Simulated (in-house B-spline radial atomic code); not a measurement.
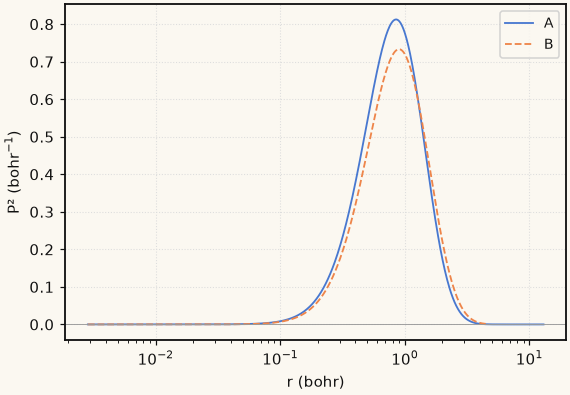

N⁺ (Z = 7, 6 electrons) was computed in two configurations: [He] 2s2 2p1 3s1 (high spin); [He] 2s2 2p2 (high spin). The calculation used an in-house B-spline radial code at this level: scalar-relativistic (spin-free one-electron X2C) LDA (Slater, VWN5), spin-polarised, spherical fractional occupations, Fermi nucleus, basis-set limit. Radial functions and radii carry no picture-change correction.

The plot shows P² of the 2p up orbital in both runs.

### Which curve belongs to which run?

A is [He] 2s2 2p1 3s1 (high spin) (⟨r⟩ = 1.14 bohr, eigenvalue −30.6 eV); B is [He] 2s2 2p2 (high spin) (⟨r⟩ = 1.25 bohr, eigenvalue −22.1 eV). The orbital is smaller where the other electrons screen the nucleus less.

Two timed runs behind this needed 0.16 s of wall time each, on one thread (processor not recorded).
